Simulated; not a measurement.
## Molecular dynamics of Ge₁₆F (part 1 of 5)

The run: molecular dynamics of Ge₁₆F (defect cell, 17 atoms in the cell). Method and program: DFT PBE-D3(BJ), scalar-relativistic, plane waves, PAW, PAW set soft_1, no spin polarisation.

It belongs to a series of runs on one base structure; here: dynamics from the start. Figures and captions count atoms from 1; the log counts them from 0 in places.

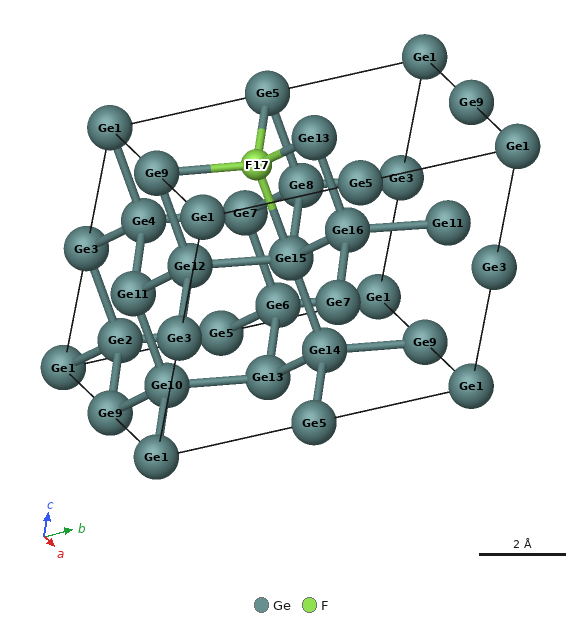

The starting structure (ball-and-stick view of the cell of the calculation, seen slightly off an axis; atoms are numbered from 1 in the order of the input). An atom can appear more than once, as a periodic image.

## Key numbers

| quantity | value |
| --- | --- |
| outcome | finished |
| mean temperature over the second half | 792 K |
| trajectory | 170 steps, 340 fs |
| ensemble | nvt_langevin |
| temperature in the input | 900.0 K |
| time step | 2 fs |
| electrons treated | 231 |
| potential energy (free energy of the electrons) (last step) | −69528.1654 eV |
| Fermi energy (last step) | 8.507 eV |
| largest force (length of the vector) (last step) | 1.924 eV/Å |
| hardware | 2 threads of Arm Neoverse V1, 24 GiB of memory available, shared host |
| wall time | 29 min (CPU time 58 min) |
| peak memory | 1.2 GiB |

## Remarks

The input asks for low accuracy. The cell holds an odd number of electrons but the run has no spin polarisation, so a band is left half filled. So short a trajectory is not equilibrated. The logged temperature at the start can lie below the typed one, since it is counted over all degrees of freedom.

## Input
```yaml
accuracy: low
crystal:
  lattice:
    - [0.0, 5.66, 5.66]
    - [5.66, 0.0, 5.66]
    - [5.66, 5.66, 0.0]
  atoms:
    - { symbol: Ge, position: [-0.00140831, -0.00114623, 0.0032403] }
    - { symbol: Ge, position: [0.12405056, 0.12402687, 0.12590474] }
    - { symbol: Ge, position: [-0.00139001, -0.00113982, 0.4991799] }
    - { symbol: Ge, position: [0.12452132, 0.12481023, 0.6252446] }
    - { symbol: Ge, position: [0.00089917, 0.49952709, -0.00026645] }
    - { symbol: Ge, position: [0.12458657, 0.62524177, 0.12554426] }
    - { symbol: Ge, position: [-0.00148067, 0.50294394, 0.49919743] }
    - { symbol: Ge, position: [0.12442915, 0.62536082, 0.62443273] }
    - { symbol: Ge, position: [0.49969751, 2.019e-05, 7.828e-05] }
    - { symbol: Ge, position: [0.62482092, 0.12488371, 0.12534433] }
    - { symbol: Ge, position: [0.50272695, -0.00123929, 0.4991785] }
    - { symbol: Ge, position: [0.6249529, 0.12471339, 0.62474211] }
    - { symbol: Ge, position: [0.50026537, 0.50045334, 0.00079676] }
    - { symbol: Ge, position: [0.6257329, 0.62525181, 0.12462066] }
    - { symbol: Ge, position: [0.50010042, 0.50027187, 0.4988845] }
    - { symbol: Ge, position: [0.62447573, 0.62469524, 0.62539461] }
    - { symbol: F, position: [0.37088604, 0.3732732, 0.87709873] }
basis:
  ecutwfc: 420.0
kpoints:
  mp_grid: { grid: [2, 2, 2] }
hamiltonian:
  xc: pbe
  dispersion: d3bj
  pseudopotentials: { kind: paw, paw: { folder: soft_1 } }
scf:
  occupations: { method: fermi_dirac, width: 0.1 }
  lower_state_search: "off"
md:
  timestep: 2
  n_steps: 170
  ensemble: nvt_langevin
  temperature: 900.0
  initial_velocities: maxwell_boltzmann
  seed: 440744
  friction: 0.005
```

Launched with:
```bash
dft run input.yaml --threads 2 --pin off --max-ram 5120MiB --backend cpu --events-out ev --progress --plain --runs-dir out
```

## What the program printed
```
Warning: md: disabling space-group detection — thermal motion breaks the input geometry's symmetry, so no spatial operation reduces the k-mesh or symmetrises the density; time reversal is kept, so that k and −k are solved as one point where they differ and the mesh holds both, and exact exchange and, on two spinor components, a DFT+U term hold to it where the run has them: on two components no moment then forms, and a state that bears one, which a typed moment (crystal.atoms[].spin; refused beside efield: under a hybrid functional) reaches, can lie lower, under hf by electronvolts; crystal.symmetry.detect: false (a key that needs symmetry detection or time reversal refuses this as the deck is read) with time_reversal: false beside it drops time reversal too
Engine: dft, aarch64-unknown-linux-gnu
Pseudopotentials: kind: paw
Pseudopotential: Ge, paw, valence charge 14, recommended cutoff 420 eV (normal), [file]
Pseudopotential: F, paw, valence charge 7, recommended cutoff 420 eV (normal), [file]
Functional definition: PBE
  parameter kappa = 0.804
  parameter beta = 0.06672455060314922
  exchange = pbe_x(kappa = kappa, mu = beta*pi^2/3)
  correlation = pbe_c(beta = beta)
Crystal: 17 atoms, lattice volume = 362.643 Å³
Basis set: ecut = 420 eV, 7119 PW (Γ), exchange–correlation on 108×108×108 points (8 copies of the dense FFT grid, shifted against one another)
Bands: 139, of which v1, the nominal top of the filled ones, is band 116 counted from 1 (115 counted from 0)
Symmetry: 1 space group operations
k-points: 8
Non-local potential: Ge, projectors of the file, l = 0: 2, l = 1: 2, l = 2: 3, l = 3: 1
Non-local potential: F, projectors of the file, l = 0: 2, l = 1: 2, l = 2: 1
PAW form: soft (Blöchl's): semilocal exchange-correlation on the pseudo side does not see the compensation charge
PAW one-centre angular grid: Ge, 590 points (default); XC on 64 Gauss nodes
PAW one-centre angular grid: F, 110 points (default); XC on 64 Gauss nodes
Initial density: superposition of atomic densities (chi_scale 0.1, normalization cell, long waves kept (reshape's long-wave potential 0.81 eV rms))
Initial wavefunctions: pseudopotential atomic-orbital guess
Functional: x = pbe(κ = 0.804, μ = 0.2195149727645171), c = pbe(β = 0.06672455060314922)
SCF iter   1: F=—  HF=-69570.518574 eV  |F-HF|=—  |Δ(HF+E_count)|=         —  Δρ=2.43e-1  dr2=3.70e2  ethr=3.10e-3  ⟨swp⟩=5.9  Hψ=3964  notcnv=0  defer=1
preconditioner: auto → Kerker (q_TF=auto, 2.531 Å⁻¹)  [metal: Δε(μ)=0.201 eV  Ē_g=22.821 eV  σ=0.100 eV  W_gap=0.43  n_scr=112 (ndim 8)  ℏωp=29.6 eV  f_vac=0.000  D(μ)=7.01/eV (n_scr^D=50)]
SCF iter   2: F=—  HF=-69543.127604 eV  |F-HF|=—  |Δ(HF+E_count)|=    2.74e1  Δρ=1.46e-1  dr2=4.20e1  ethr=3.10e-3  ⟨swp⟩=5.0  Hψ=4270  notcnv=0  defer=57
preconditioner: auto → Resta (q_TF=auto, 2.531 Å⁻¹)  ε∞=2.7  [insulator: Δε(μ)=0.607 eV  Ē_g=22.502 eV  σ=0.100 eV  W_gap=0.86  n_scr=112 (ndim 8)  ℏωp=29.5 eV  f_vac=0.002  D(μ)=2.43/eV (n_scr^D=8)  ε∞_Penn≈2.7]
SCF iter   3: F=—  HF=-69532.265135 eV  |F-HF|=—  |Δ(HF+E_count)|=    1.09e1  Δρ=6.33e-2  dr2=1.00e1  ethr=3.10e-3  ⟨swp⟩=3.0  Hψ=2627  notcnv=0  defer=84
SCF iter   4: F=—  HF=-69529.976219 eV  |F-HF|=—  |Δ(HF+E_count)|=    2.29e0  Δρ=1.26e-2  dr2=8.35e-1  ethr=3.10e-3  ⟨swp⟩=2.5  Hψ=1770  notcnv=0  defer=64
SCF iter   5: F=—  HF=-69529.852418 eV  |F-HF|=—  |Δ(HF+E_count)|=   1.24e-1  Δρ=3.09e-3  dr2=6.00e-2  ethr=3.61e-4  ⟨swp⟩=2.0  Hψ=1688  notcnv=0  defer=64
SCF iter   6: F=—  HF=-69529.838939 eV  |F-HF|=—  |Δ(HF+E_count)|=   1.35e-2  Δρ=1.13e-3  dr2=7.30e-3  ethr=2.60e-5  ⟨swp⟩=2.0  Hψ=2120  notcnv=0  defer=64
SCF iter   7: F=—  HF=-69529.838450 eV  |F-HF|=—  |Δ(HF+E_count)|=   4.89e-4  Δρ=6.35e-4  dr2=1.92e-3  ethr=3.16e-6  ⟨swp⟩=2.0  Hψ=1973  notcnv=0  defer=64
SCF iter   8: F=—  HF=-69529.839471 eV  |F-HF|=—  |Δ(HF+E_count)|=   1.02e-3  Δρ=2.01e-4  dr2=2.53e-4  ethr=8.30e-7  ⟨swp⟩=2.0  Hψ=1341  notcnv=0  defer=64
SCF iter   9: F=—  HF=-69529.839541 eV  |F-HF|=—  |Δ(HF+E_count)|=   7.09e-5  Δρ=8.27e-5  dr2=4.86e-5  ethr=1.10e-7  ⟨swp⟩=2.0  Hψ=1973  notcnv=0  defer=64
SCF iter  10: F=—  HF=-69529.839550 eV  |F-HF|=—  |Δ(HF+E_count)|=   8.87e-6  Δρ=2.63e-5  dr2=2.09e-6  ethr=2.11e-8  ⟨swp⟩=2.0  Hψ=1973  notcnv=0  defer=64
SCF iter  11: F=—  HF=-69529.839521 eV  |F-HF|=—  |Δ(HF+E_count)|=   2.91e-5  Δρ=5.31e-6  dr2=9.39e-8  ethr=9.06e-10  ⟨swp⟩=2.0  Hψ=1381  notcnv=0  defer=64
SCF iter  12: F=-69529.839521 eV  HF=-69529.839521 eV  |F-HF|=1.11e-8  |Δ(HF+E_count)|=   3.72e-8  Δρ=2.09e-6  dr2=1.14e-8  ethr=7.36e-12  ⟨swp⟩=4.4  Hψ=3507  notcnv=0
SCF 1 converged in 12 iterations: F = -69529.839521 eV  dr2 = 1.14e-8
  greatest PAW one-centre occupation: 0.998 electrons in one spin orbital (limit 2), on the Ge atom at site 4 (counted from 0), in its partial waves of l = 2
md step     0: t =     0.00 fs  T =   847.1 K  F+E_penalty+E_count = -69529.83952122 eV  E_kin = 1.861344 eV  (12 SCF iters)
Initial density: handed on by an earlier stage of this run
Initial wavefunctions: those handed on with the density
iter 1 solved again at ethr=4.81e-6 eV; its pass at ethr=3.10e-3 eV (dr2=1.11e-2 eV) is discarded
SCF iter   1: F=—  HF=-69529.829168 eV  |F-HF|=—  |Δ(HF+E_count)|=         —  Δρ=1.96e-3  dr2=1.09e-2  ethr=4.81e-6  ⟨swp⟩=2.0  Hψ=5555  notcnv=0
preconditioner: auto → LDOS  [insulator: Δε(μ)=0.597 eV  Ē_g=22.332 eV  σ=0.100 eV  W_gap=0.81  n_scr=112 (ndim 8)  ℏωp=29.6 eV  f_vac=0.082  D(μ)=2.41/eV (n_scr^D=8)  ε∞_Penn≈2.8  β→1.0]
SCF iter   2: F=—  HF=-69529.827713 eV  |F-HF|=—  |Δ(HF+E_count)|=   1.46e-3  Δρ=9.96e-4  dr2=5.51e-3  ethr=4.71e-6  ⟨swp⟩=2.1  Hψ=1889  notcnv=0
SCF iter   3: F=—  HF=-69529.825827 eV  |F-HF|=—  |Δ(HF+E_count)|=   1.89e-3  Δρ=1.54e-4  dr2=1.86e-4  ethr=2.39e-6  ⟨swp⟩=2.0  Hψ=1397  notcnv=0
SCF iter   4: F=—  HF=-69529.825789 eV  |F-HF|=—  |Δ(HF+E_count)|=   3.85e-5  Δρ=5.20e-5  dr2=2.03e-5  ethr=8.06e-8  ⟨swp⟩=3.0  Hψ=2045  notcnv=0
SCF iter   5: F=—  HF=-69529.825798 eV  |F-HF|=—  |Δ(HF+E_count)|=   9.52e-6  Δρ=1.68e-5  dr2=1.30e-6  ethr=8.80e-9  ⟨swp⟩=2.0  Hψ=1313  notcnv=0
SCF iter   6: F=—  HF=-69529.825766 eV  |F-HF|=—  |Δ(HF+E_count)|=   3.24e-5  Δρ=4.74e-6  dr2=4.65e-8  ethr=5.61e-10  ⟨swp⟩=2.0  Hψ=1333  notcnv=0
SCF iter   7: F=-69529.825766 eV  HF=-69529.825766 eV  |F-HF|=6.13e-9  |Δ(HF+E_count)|=   1.93e-8  Δρ=1.14e-6  dr2=8.10e-9  ethr=7.36e-12  ⟨swp⟩=4.0  Hψ=3272  notcnv=0
SCF 2 converged in 7 iterations: F = -69529.825766 eV  dr2 = 8.10e-9
md step     1: t =     2.00 fs  T =   811.4 K  F+E_penalty+E_count = -69529.82576596 eV  E_kin = 1.783011 eV  (7 SCF iters)
[... from here on the SCF iterations and repeated set-up lines of each step are left out, up to the last step ...]
md step     2: t =     4.00 fs  T =   787.2 K  F+E_penalty+E_count = -69529.78845640 eV  E_kin = 1.729708 eV  (7 SCF iters)
md step     3: t =     6.00 fs  T =   723.4 K  F+E_penalty+E_count = -69529.72925230 eV  E_kin = 1.589706 eV  (7 SCF iters)
md step     4: t =     8.00 fs  T =   714.4 K  F+E_penalty+E_count = -69529.64959541 eV  E_kin = 1.569776 eV  (7 SCF iters)
md step     5: t =    10.00 fs  T =   700.4 K  F+E_penalty+E_count = -69529.55032663 eV  E_kin = 1.539123 eV  (5 SCF iters)
md step     6: t =    12.00 fs  T =   649.4 K  F+E_penalty+E_count = -69529.43716373 eV  E_kin = 1.426907 eV  (5 SCF iters)
md step     7: t =    14.00 fs  T =   597.7 K  F+E_penalty+E_count = -69529.31610621 eV  E_kin = 1.313315 eV  (6 SCF iters)
md step     8: t =    16.00 fs  T =   521.1 K  F+E_penalty+E_count = -69529.19348680 eV  E_kin = 1.145162 eV  (5 SCF iters)
md step     9: t =    18.00 fs  T =   484.8 K  F+E_penalty+E_count = -69529.07780108 eV  E_kin = 1.065378 eV  (5 SCF iters)
md step    10: t =    20.00 fs  T =   456.6 K  F+E_penalty+E_count = -69528.97095361 eV  E_kin = 1.003277 eV  (7 SCF iters)
md step    11: t =    22.00 fs  T =   414.5 K  F+E_penalty+E_count = -69528.87274465 eV  E_kin = 0.910934 eV  (5 SCF iters)
md step    12: t =    24.00 fs  T =   397.5 K  F+E_penalty+E_count = -69528.78482845 eV  E_kin = 0.873583 eV  (5 SCF iters)
md step    13: t =    26.00 fs  T =   394.2 K  F+E_penalty+E_count = -69528.71149533 eV  E_kin = 0.866213 eV  (5 SCF iters)
md step    14: t =    28.00 fs  T =   397.7 K  F+E_penalty+E_count = -69528.65792246 eV  E_kin = 0.873986 eV  (5 SCF iters)
md step    15: t =    30.00 fs  T =   388.6 K  F+E_penalty+E_count = -69528.61866705 eV  E_kin = 0.854016 eV  (5 SCF iters)
md step    16: t =    32.00 fs  T =   373.8 K  F+E_penalty+E_count = -69528.59339716 eV  E_kin = 0.821350 eV  (5 SCF iters)
md step    17: t =    34.00 fs  T =   380.4 K  F+E_penalty+E_count = -69528.58634375 eV  E_kin = 0.835858 eV  (5 SCF iters)
md step    18: t =    36.00 fs  T =   430.3 K  F+E_penalty+E_count = -69528.59401580 eV  E_kin = 0.945629 eV  (5 SCF iters)
md step    19: t =    38.00 fs  T =   461.7 K  F+E_penalty+E_count = -69528.61256124 eV  E_kin = 1.014577 eV  (5 SCF iters)
md step    20: t =    40.00 fs  T =   493.4 K  F+E_penalty+E_count = -69528.63812196 eV  E_kin = 1.084243 eV  (7 SCF iters)
md step    21: t =    42.00 fs  T =   492.2 K  F+E_penalty+E_count = -69528.66316448 eV  E_kin = 1.081485 eV  (5 SCF iters)
md step    22: t =    44.00 fs  T =   536.9 K  F+E_penalty+E_count = -69528.68942549 eV  E_kin = 1.179745 eV  (5 SCF iters)
md step    23: t =    46.00 fs  T =   571.8 K  F+E_penalty+E_count = -69528.72196509 eV  E_kin = 1.256526 eV  (5 SCF iters)
md step    24: t =    48.00 fs  T =   603.2 K  F+E_penalty+E_count = -69528.76047233 eV  E_kin = 1.325515 eV  (5 SCF iters)
md step    25: t =    50.00 fs  T =   616.7 K  F+E_penalty+E_count = -69528.79986551 eV  E_kin = 1.355179 eV  (5 SCF iters)
md step    26: t =    52.00 fs  T =   668.8 K  F+E_penalty+E_count = -69528.83487512 eV  E_kin = 1.469575 eV  (5 SCF iters)
md step    27: t =    54.00 fs  T =   677.9 K  F+E_penalty+E_count = -69528.86730920 eV  E_kin = 1.489570 eV  (5 SCF iters)
md step    28: t =    56.00 fs  T =   689.7 K  F+E_penalty+E_count = -69528.89407745 eV  E_kin = 1.515470 eV  (5 SCF iters)
md step    29: t =    58.00 fs  T =   720.4 K  F+E_penalty+E_count = -69528.90857539 eV  E_kin = 1.582925 eV  (5 SCF iters)
md step    30: t =    60.00 fs  T =   738.7 K  F+E_penalty+E_count = -69528.91177651 eV  E_kin = 1.623226 eV  (7 SCF iters)
md step    31: t =    62.00 fs  T =   772.8 K  F+E_penalty+E_count = -69528.90587890 eV  E_kin = 1.698097 eV  (5 SCF iters)
md step    32: t =    64.00 fs  T =   779.1 K  F+E_penalty+E_count = -69528.88879201 eV  E_kin = 1.712100 eV  (5 SCF iters)
md step    33: t =    66.00 fs  T =   801.3 K  F+E_penalty+E_count = -69528.86292481 eV  E_kin = 1.760788 eV  (5 SCF iters)
md step    34: t =    68.00 fs  T =   721.2 K  F+E_penalty+E_count = -69528.82899465 eV  E_kin = 1.584793 eV  (5 SCF iters)
md step    35: t =    70.00 fs  T =   709.6 K  F+E_penalty+E_count = -69528.78896611 eV  E_kin = 1.559228 eV  (5 SCF iters)
md step    36: t =    72.00 fs  T =   681.2 K  F+E_penalty+E_count = -69528.74284783 eV  E_kin = 1.496855 eV  (5 SCF iters)
md step    37: t =    74.00 fs  T =   670.2 K  F+E_penalty+E_count = -69528.68506412 eV  E_kin = 1.472801 eV  (5 SCF iters)
md step    38: t =    76.00 fs  T =   582.6 K  F+E_penalty+E_count = -69528.62187679 eV  E_kin = 1.280140 eV  (5 SCF iters)
md step    39: t =    78.00 fs  T =   557.3 K  F+E_penalty+E_count = -69528.55851745 eV  E_kin = 1.224552 eV  (5 SCF iters)
md step    40: t =    80.00 fs  T =   544.5 K  F+E_penalty+E_count = -69528.49794122 eV  E_kin = 1.196413 eV  (7 SCF iters)
md step    41: t =    82.00 fs  T =   482.3 K  F+E_penalty+E_count = -69528.44425881 eV  E_kin = 1.059911 eV  (5 SCF iters)
md step    42: t =    84.00 fs  T =   458.1 K  F+E_penalty+E_count = -69528.40009038 eV  E_kin = 1.006618 eV  (5 SCF iters)
md step    43: t =    86.00 fs  T =   443.6 K  F+E_penalty+E_count = -69528.37048195 eV  E_kin = 0.974706 eV  (5 SCF iters)
md step    44: t =    88.00 fs  T =   464.3 K  F+E_penalty+E_count = -69528.35392054 eV  E_kin = 1.020243 eV  (5 SCF iters)
md step    45: t =    90.00 fs  T =   473.2 K  F+E_penalty+E_count = -69528.34539618 eV  E_kin = 1.039862 eV  (5 SCF iters)
md step    46: t =    92.00 fs  T =   493.7 K  F+E_penalty+E_count = -69528.34475627 eV  E_kin = 1.084780 eV  (5 SCF iters)
md step    47: t =    94.00 fs  T =   525.1 K  F+E_penalty+E_count = -69528.35161759 eV  E_kin = 1.153832 eV  (5 SCF iters)
md step    48: t =    96.00 fs  T =   571.9 K  F+E_penalty+E_count = -69528.36061195 eV  E_kin = 1.256629 eV  (5 SCF iters)
md step    49: t =    98.00 fs  T =   641.0 K  F+E_penalty+E_count = -69528.37125975 eV  E_kin = 1.408536 eV  (5 SCF iters)
md step    50: t =   100.00 fs  T =   634.4 K  F+E_penalty+E_count = -69528.38144916 eV  E_kin = 1.394143 eV  (7 SCF iters)
md step    51: t =   102.00 fs  T =   661.8 K  F+E_penalty+E_count = -69528.39075065 eV  E_kin = 1.454158 eV  (5 SCF iters)
md step    52: t =   104.00 fs  T =   677.1 K  F+E_penalty+E_count = -69528.40392499 eV  E_kin = 1.487779 eV  (5 SCF iters)
md step    53: t =   106.00 fs  T =   695.9 K  F+E_penalty+E_count = -69528.41759320 eV  E_kin = 1.529139 eV  (5 SCF iters)
md step    54: t =   108.00 fs  T =   700.3 K  F+E_penalty+E_count = -69528.42413721 eV  E_kin = 1.538935 eV  (5 SCF iters)
md step    55: t =   110.00 fs  T =   752.5 K  F+E_penalty+E_count = -69528.42380168 eV  E_kin = 1.653663 eV  (5 SCF iters)
md step    56: t =   112.00 fs  T =   720.6 K  F+E_penalty+E_count = -69528.41981157 eV  E_kin = 1.583406 eV  (5 SCF iters)
md step    57: t =   114.00 fs  T =   705.5 K  F+E_penalty+E_count = -69528.41123666 eV  E_kin = 1.550177 eV  (5 SCF iters)
md step    58: t =   116.00 fs  T =   718.9 K  F+E_penalty+E_count = -69528.40532533 eV  E_kin = 1.579747 eV  (5 SCF iters)
md step    59: t =   118.00 fs  T =   693.2 K  F+E_penalty+E_count = -69528.40528615 eV  E_kin = 1.523211 eV  (5 SCF iters)
md step    60: t =   120.00 fs  T =   680.0 K  F+E_penalty+E_count = -69528.40626073 eV  E_kin = 1.494218 eV  (7 SCF iters)
md step    61: t =   122.00 fs  T =   689.4 K  F+E_penalty+E_count = -69528.40467904 eV  E_kin = 1.514811 eV  (5 SCF iters)
md step    62: t =   124.00 fs  T =   660.7 K  F+E_penalty+E_count = -69528.40090389 eV  E_kin = 1.451876 eV  (5 SCF iters)
md step    63: t =   126.00 fs  T =   641.5 K  F+E_penalty+E_count = -69528.39886072 eV  E_kin = 1.409675 eV  (5 SCF iters)
md step    64: t =   128.00 fs  T =   682.9 K  F+E_penalty+E_count = -69528.39312606 eV  E_kin = 1.500615 eV  (5 SCF iters)
md step    65: t =   130.00 fs  T =   731.7 K  F+E_penalty+E_count = -69528.38010436 eV  E_kin = 1.607884 eV  (5 SCF iters)
md step    66: t =   132.00 fs  T =   776.4 K  F+E_penalty+E_count = -69528.36190721 eV  E_kin = 1.706163 eV  (5 SCF iters)
```
